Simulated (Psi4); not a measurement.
**AlNH3OF (SMILES [NH2][Al]([OH])[F]): B3LYP/cc-pVDZ**

Aim: the energy change on altering one bond length of AlNH3OF at B3LYP/cc-pVDZ, from 2 runs. 

The results are computed with Psi4 1.11.

## Step 1: The structure to begin with

AlNH3OF: 7 atoms, total charge 0, spin state singlet. SMILES: `[NH2][Al]([OH])[F]`. The shape is that of a PBE0-D4/def2-TZVP optimisation. This is one conformer, not always the lowest.

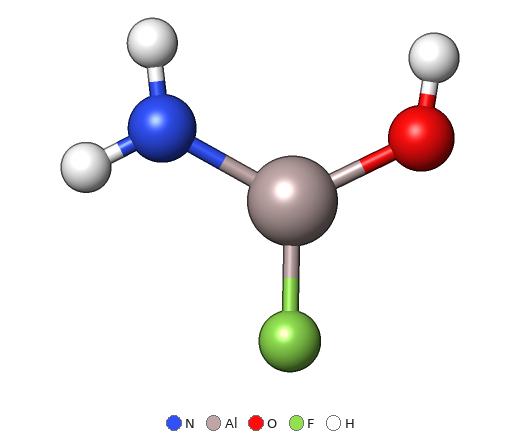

The structure, seen from a chosen angle (nitrogen blue, aluminium light grey, oxygen red, fluorine green, hydrogen white).

## Step 2: Energy and forces at B3LYP/cc-pVDZ

File alfh3no.py:

```python
import psi4

psi4.set_memory('2200 MB')
psi4.set_num_threads(1)
psi4.core.set_output_file('run.log', False)

mol = psi4.geometry("""
0 1
N     -0.569800     0.926800    -0.530800
Al    -0.133300    -0.630000     0.151800
O      1.368400    -1.004200     0.819000
F     -1.265600    -1.822100     0.146500
H     -1.473200     1.130200    -0.925100
H      0.029600     1.732300    -0.586700
H      2.105200    -0.401000     0.879500
units angstrom
symmetry c1
no_reorient
no_com
""")

options = {'basis': 'cc-pVDZ', 'reference': 'rks', 'puream': True, 'e_convergence': 1e-09, 'd_convergence': 1e-08, 'scf_type': 'pk', 'dft_radial_points': 99, 'dft_spherical_points': 590}
psi4.set_options(options)

result, w = psi4.gradient('B3LYP', molecule=mol, return_wfn=True)
psi4.oeprop(w, 'WIBERG_LOWDIN_INDICES', 'DIPOLE', 'LOWDIN_CHARGES')
print('gradient / Eh bohr^-1')
print(result.np.round(6))
print(f'energy = {w.energy():.10f} Eh')
for k, v in sorted(psi4.core.scalar_variables().items()):
    print(f'{k:45s} {v:18.10f}')
```

On the command line:

```bash
$ python alfh3no.py
```

run.log:

```text
gradient() will perform analytic gradient computation.

   => Loading Basis Set <=

    Name: CC-PVDZ
    Role: ORBITAL
    Keyword: BASIS

         ---------------------------------------------------------
                                   SCF
                              RKS Reference
                        1 Threads,   2098 MiB Core
         ---------------------------------------------------------

  ==> Geometry <==

    Molecular point group: c1
    Full point group: C1

    Geometry (in Angstrom), charge = 0, multiplicity = 1:

       Center              X                  Y                   Z               Mass
    ------------   -----------------  -----------------  -----------------  -----------------
         N           -0.569800000000     0.926800000000    -0.530800000000    14.003074004430
         AL          -0.133300000000    -0.630000000000     0.151800000000    26.981538530000
         O            1.368400000000    -1.004200000000     0.819000000000    15.994914619570
         F           -1.265600000000    -1.822100000000     0.146500000000    18.998403162730
         H           -1.473200000000     1.130200000000    -0.925100000000     1.007825032230
         H            0.029600000000     1.732300000000    -0.586700000000     1.007825032230
         H            2.105200000000    -0.401000000000     0.879500000000     1.007825032230

  Running in c1 symmetry.

  Rotational constants: A =      0.21305  B =      0.14402  C =      0.08594 [cm^-1]
  Rotational constants: A =   6386.95066  B =   4317.60951  C =   2576.31585 [MHz]
  Nuclear repulsion =  160.681135521526301

  Charge       = 0
  Multiplicity = 1
  Electrons    = 40
  Nalpha       = 20
  Nbeta        = 20

  ==> Algorithm <==

  SCF Algorithm Type is PK.
  DIIS enabled.
  MOM disabled.
  Fractional occupation disabled.
  Guess Type is SAD.
  Energy threshold   = 1.00e-09
  Density threshold  = 1.00e-08
  Integral threshold = 1.00e-12

  ==> Primary Basis <==

  Basis Set: CC-PVDZ
    Blend: CC-PVDZ
    Number of shells: 35
    Number of basis functions: 75
    Number of Cartesian functions: 79
    Spherical Harmonics?: true
    Max angular momentum: 2

  ==> DFT Potential <==

   => LibXC <=

    Version 7.1.2

   => Composite Functional: B3LYP <=

    B3LYP Hyb-GGA Exchange-Correlation Functional

    Deriv               =              1
    GGA                 =           TRUE
    Meta                =          FALSE

    Exchange Hybrid     =           TRUE
    MP2 Hybrid          =          FALSE

   => Exchange Functionals <=

    0.0800   Slater exchange
    0.7200         Becke 88

   => Exact (HF) Exchange <=

    0.2000               HF

   => Correlation Functionals <=

    0.1900   Vosko, Wilk & Nusair (VWN5_RPA)
    0.8100   Lee, Yang & Parr

   => LibXC Density Thresholds  <==

    XC_HYB_GGA_XC_B3LYP:  1.00E-15

   => Molecular Quadrature <=

    Radial Scheme          =       TREUTLER
    Pruning Scheme         =           NONE
    Nuclear Scheme         =       TREUTLER

    Blocking Scheme        =         OCTREE
    BS radius alpha        =              1
    Pruning alpha          =              1
    Radial Points          =             99
    Spherical Points       =            590
    Total Points           =         391250
    Total Blocks           =           2828
    Max Points             =            256
    Max Functions          =             75
    Weights Tolerance      =       1.00E-15

  ==> Integral Setup <==

  Using in-core PK algorithm.
   Calculation information:
      Number of atoms:                   7
      Number of AO shells:              35
      Number of primitives:            131
      Number of atomic orbitals:        79
      Number of basis functions:        75

      Integral cutoff                 1.00e-12
      Number of threads:                 1

  Performing in-core PK
  Using 8125350 doubles for integral storage.
  We computed 188762 shell quartets total.
  Whereas there are 198765 unique shell quartets.

  ==> DiskJK: Disk-Based J/K Matrices <==

    J tasked:                  Yes
    K tasked:                  Yes
    wK tasked:                  No
    Memory [MiB]:              910
    Schwarz Cutoff:          1E-12

  Cached 100.0% of DFT collocation blocks in 0.648 [GiB].

  Minimum eigenvalue in the overlap matrix is 1.5518661231E-02.
  Reciprocal condition number of the overlap matrix is 3.4325959791E-03.
    Using symmetric orthogonalization.

  ==> Pre-Iterations <==

  SCF Guess: Superposition of Atomic Densities via on-the-fly atomic UHF (no occupation information).

   -------------------------
    Irrep   Nso     Nmo
   -------------------------
     A         75      75
   -------------------------
    Total      75      75
   -------------------------

  ==> Iterations <==

                        Total Energy        Delta E     RMS |[F,P]|

   @RKS iter SAD:  -473.35227993535511   -4.73352e+02   0.00000e+00
   @RKS iter   1:  -473.71085961389338   -3.58580e-01   1.53895e-02 ADIIS/DIIS
   @RKS iter   2:  -472.90511232092217    8.05747e-01   2.31224e-02 ADIIS/DIIS
   @RKS iter   3:  -474.23156404349754   -1.32645e+00   1.18226e-03 ADIIS/DIIS
   @RKS iter   4:  -474.23295430408950   -1.39026e-03   1.01274e-03 ADIIS/DIIS
   @RKS iter   5:  -474.23490235102787   -1.94805e-03   2.00914e-04 ADIIS/DIIS
   @RKS iter   6:  -474.23499983920391   -9.74882e-05   3.43254e-05 DIIS
   @RKS iter   7:  -474.23500078212976   -9.42926e-07   2.44128e-05 DIIS
   @RKS iter   8:  -474.23500214440099   -1.36227e-06   1.62014e-06 DIIS
   @RKS iter   9:  -474.23500214970585   -5.30486e-09   1.27296e-07 DIIS
   @RKS iter  10:  -474.23500214975155   -4.57021e-11   1.50381e-08 DIIS
   @RKS iter  11:  -474.23500214975070    8.52651e-13   1.80870e-09 DIIS
  Energy and wave function converged.

  ==> Post-Iterations <==

   Electrons on quadrature grid:
      Ntotal   =   40.0000005231 ; deviation = 5.231e-07

    Orbital Energies [Eh]
    ---------------------

    Doubly Occupied:

       1A    -56.069183     2A    -24.648883     3A    -19.126275
       4A    -14.305305     5A     -4.156676     6A     -2.711898
       7A     -2.709394     8A     -2.707685     9A     -1.133143
      10A     -0.976060    11A     -0.832104    12A     -0.509957
      13A     -0.483481    14A     -0.444932    15A     -0.411058
      16A     -0.392311    17A     -0.380575    18A     -0.334707
      19A     -0.323225    20A     -0.263080

    Virtual:

      21A     -0.014504    22A      0.032381    23A      0.065393
      24A      0.072544    25A      0.121529    26A      0.127590
      27A      0.156243    28A      0.224632    29A      0.260822
      30A      0.310394    31A      0.328746    32A      0.354231
      33A      0.374968    34A      0.457956    35A      0.565964
      36A      0.580322    37A      0.629977    38A      0.709156
      39A      0.754472    40A      0.797355    41A      0.895452
      42A      0.972599    43A      1.010936    44A      1.112157
      45A      1.157220    46A      1.245268    47A      1.246372
      48A      1.300822    49A      1.337525    50A      1.377592
      51A      1.423946    52A      1.492713    53A      1.501107
      54A      1.673806    55A      1.787282    56A      1.948219
      57A      2.006805    58A      2.071302    59A      2.126673
      60A      2.148590    61A      2.245696    62A      2.369336
      63A      2.415481    64A      2.652697    65A      2.751897
      66A      2.778994    67A      2.924453    68A      2.930138
      69A      2.983609    70A      3.607854    71A      3.622521
      72A      3.627539    73A      3.645216    74A      3.702341
      75A      3.716103

    Final Occupation by Irrep:
              A
    DOCC [    20 ]
    NA   [    20 ]
    NB   [    20 ]

  @RKS Final Energy:  -474.23500214975070

   => Energetics <=

    Nuclear Repulsion Energy =            160.6811355215263006
    One-Electron Energy =                -977.4200758208779689
    Two-Electron Energy =                 379.6240380045341567
    DFT Exchange-Correlation Energy =     -37.1200998549331160
    Empirical Dispersion Energy =           0.0000000000000000
    VV10 Nonlocal Energy =                  0.0000000000000000
    Total Energy =                       -474.2350021497506987

Computation Completed

Properties will be evaluated at   0.000000,   0.000000,   0.000000 [a0]

Properties computed using the SCF density matrix

 Multipole Moments:

 ------------------------------------------------------------------------------------
     Multipole            Electronic (a.u.)      Nuclear  (a.u.)        Total (a.u.)
 ------------------------------------------------------------------------------------

 L = 1.  Multiply by 2.5417464519 to convert [e a0] to [Debye]
 Dipole X            :         10.8720425          -10.3993518            0.4726907
 Dipole Y            :         46.0275933          -44.7362425            1.2913509
 Dipole Z            :        -10.6525595           10.3859348           -0.2666247
 Magnitude           :                                                    1.4007542

 ------------------------------------------------------------------------------------

	total time  =         20 seconds =       0.33 minutes

         ------------------------------------------------------------
                                   SCF GRAD
         ------------------------------------------------------------

  ==> Geometry <==

    Molecular point group: c1
    Full point group: C1

    Geometry (in Angstrom), charge = 0, multiplicity = 1:

       Center              X                  Y                   Z               Mass
    ------------   -----------------  -----------------  -----------------  -----------------
         N           -0.569800000000     0.926800000000    -0.530800000000    14.003074004430
         AL          -0.133300000000    -0.630000000000     0.151800000000    26.981538530000
         O            1.368400000000    -1.004200000000     0.819000000000    15.994914619570
         F           -1.265600000000    -1.822100000000     0.146500000000    18.998403162730
         H           -1.473200000000     1.130200000000    -0.925100000000     1.007825032230
         H            0.029600000000     1.732300000000    -0.586700000000     1.007825032230
         H            2.105200000000    -0.401000000000     0.879500000000     1.007825032230

  Nuclear repulsion =  160.681135521526301

  ==> Basis Set <==

  Basis Set: CC-PVDZ
    Blend: CC-PVDZ
    Number of shells: 35
    Number of basis functions: 75
    Number of Cartesian functions: 79
    Spherical Harmonics?: true
    Max angular momentum: 2

  ==> DirectJKGrad: Integral-Direct SCF Gradients <==

    Gradient:                    1
    J tasked:                  Yes
    K tasked:                  Yes
    wK tasked:                  No
    Integrals threads:           1
    Schwarz Cutoff:          1E-12

  ==> DFT Potential <==

   => LibXC <=

    Version 7.1.2

   => Composite Functional: B3LYP <=

    B3LYP Hyb-GGA Exchange-Correlation Functional

    Deriv               =              1
    GGA                 =           TRUE
    Meta                =          FALSE

    Exchange Hybrid     =           TRUE
    MP2 Hybrid          =          FALSE

   => Exchange Functionals <=

    0.0800   Slater exchange
    0.7200         Becke 88

   => Exact (HF) Exchange <=

    0.2000               HF

   => Correlation Functionals <=

    0.1900   Vosko, Wilk & Nusair (VWN5_RPA)
    0.8100   Lee, Yang & Parr

   => LibXC Density Thresholds  <==

    XC_HYB_GGA_XC_B3LYP:  1.00E-15

   => Molecular Quadrature <=

    Radial Scheme          =       TREUTLER
    Pruning Scheme         =           NONE
    Nuclear Scheme         =       TREUTLER

    Blocking Scheme        =         OCTREE
    BS radius alpha        =              1
    Pruning alpha          =              1
    Radial Points          =             99
    Spherical Points       =            590
    Total Points           =         391250
    Total Blocks           =           2828
    Max Points             =            256
    Max Functions          =             75
    Weights Tolerance      =       1.00E-15

  -Total Gradient:
     Atom            X                  Y                   Z
    ------   -----------------  -----------------  -----------------
       1        0.000358399427    -0.000115003987     0.000171086649
       2       -0.004105967657    -0.015317956999     0.003688874206
       3       -0.010778591229     0.009567966269    -0.007113385925
       4        0.018524801869     0.019503132074     0.000086244153
       5        0.007195592520    -0.001938567846     0.003246616561
       6       -0.004649290918    -0.006718159489     0.000591887683
       7       -0.006574170033    -0.005000858336    -0.000675226772

	total time  =         15 seconds =       0.25 minutes

Properties will be evaluated at   0.000000,   0.000000,   0.000000 [a0]
OEProp: No title given, name of density matrix used for the following properties is 'SCF density'

 Multipole Moments:

 ------------------------------------------------------------------------------------
     Multipole            Electronic (a.u.)      Nuclear  (a.u.)        Total (a.u.)
 ------------------------------------------------------------------------------------

 L = 1.  Multiply by 2.5417464519 to convert [e a0] to [Debye]
 Dipole X            :         10.8720425          -10.3993518            0.4726907
 Dipole Y            :         46.0275933          -44.7362425            1.2913509
 Dipole Z            :        -10.6525595           10.3859348           -0.2666247
 Magnitude           :                                                    1.4007542

 ------------------------------------------------------------------------------------
  Lowdin Charges: (a.u.)
   Center  Symbol    Alpha    Beta     Spin     Total
       1     N     3.55469  3.55469  0.00000 -0.10938
       2    AL     6.41526  6.41526  0.00000  0.16949
       3     O     4.05336  4.05336  0.00000 -0.10673
       4     F     4.56854  4.56854  0.00000 -0.13707
       5     H     0.46857  0.46857  0.00000  0.06285
       6     H     0.47140  0.47140  0.00000  0.05720
       7     H     0.46818  0.46818  0.00000  0.06364

  Total alpha = 20.00000, Total beta = 20.00000, Total charge =  0.00000

  Wiberg Bond Indices using Orthogonal Lowdin Orbitals:

  Irrep: 1 Size: 7 x 7

                 1                   2                   3                   4                   5

    1     0.00000000000000     1.47003722341940     0.02826796517632     0.02215961595721     1.03430394701645
    2     1.47003722341940     0.00000000000000     1.54302260518277     1.50503922011149     0.09173336519612
    3     0.02826796517632     1.54302260518277     0.00000000000000     0.01833933701192     0.00439489707652
    4     0.02215961595721     1.50503922011149     0.01833933701192     0.00000000000000     0.00271045153931
    5     1.03430394701645     0.09173336519612     0.00439489707652     0.00271045153931     0.00000000000000
    6     1.03970071801780     0.08978737158935     0.00279846221265     0.00387445640674     0.04963394507028
    7     0.00346400069823     0.09679694727067     1.15380105832082     0.00363432342074     0.00024880317554

                 6                   7

    1     1.03970071801780     0.00346400069823
    2     0.08978737158935     0.09679694727067
    3     0.00279846221265     1.15380105832082
    4     0.00387445640674     0.00363432342074
    5     0.04963394507028     0.00024880317554
    6     0.00000000000000     0.00016904883494
    7     0.00016904883494     0.00000000000000

  Atomic Valences:

 #  #
 Irrep: 1
      1:    3.597933470285409
      2:    4.796416732769796
      3:    2.750624324981001
      4:    1.555757404447412
      5:    1.183025409074221
      6:    1.185964002131767
      7:    1.258114181720948
```

On the terminal:

```text
gradient / Eh bohr^-1
[[ 3.5800e-04 -1.1500e-04  1.7100e-04]
 [-4.1060e-03 -1.5318e-02  3.6890e-03]
 [-1.0779e-02  9.5680e-03 -7.1130e-03]
 [ 1.8525e-02  1.9503e-02  8.6000e-05]
 [ 7.1960e-03 -1.9390e-03  3.2470e-03]
 [-4.6490e-03 -6.7180e-03  5.9200e-04]
 [-6.5740e-03 -5.0010e-03 -6.7500e-04]]
energy = -474.2350021498 Eh
CURRENT ENERGY                                   -474.2350021498
CURRENT REFERENCE ENERGY                         -474.2350021498
DD SOLVATION ENERGY                                 0.0000000000
DFT FUNCTIONAL TOTAL ENERGY                      -474.2350021498
DFT TOTAL ENERGY                                 -474.2350021498
DFT VV10 ENERGY                                     0.0000000000
DFT XC ENERGY                                     -37.1200998549
GRID ELECTRONS ALPHA                               20.0000002616
GRID ELECTRONS BETA                                20.0000002616
GRID ELECTRONS TOTAL                               40.0000005231
NUCLEAR REPULSION ENERGY                          160.6811355215
ONE-ELECTRON ENERGY                              -977.4200758209
PCM POLARIZATION ENERGY                             0.0000000000
PE ENERGY                                           0.0000000000
SCF ITERATION ENERGY                             -474.2350021498
SCF ITERATIONS                                     11.0000000000
SCF TOTAL ENERGY                                 -474.2350021498
TWO-ELECTRON ENERGY                               379.6240380045
XC GRID RADIAL POINTS                              99.0000000000
XC GRID SPHERICAL POINTS                          590.0000000000
XC GRID TOTAL POINTS                           391250.0000000000
```

Wall time 38 s (1 thread of AMD EPYC 7R43 (Zen 3), shared host); peak memory 1 GiB.

(Part 1 of 2 ends here.)
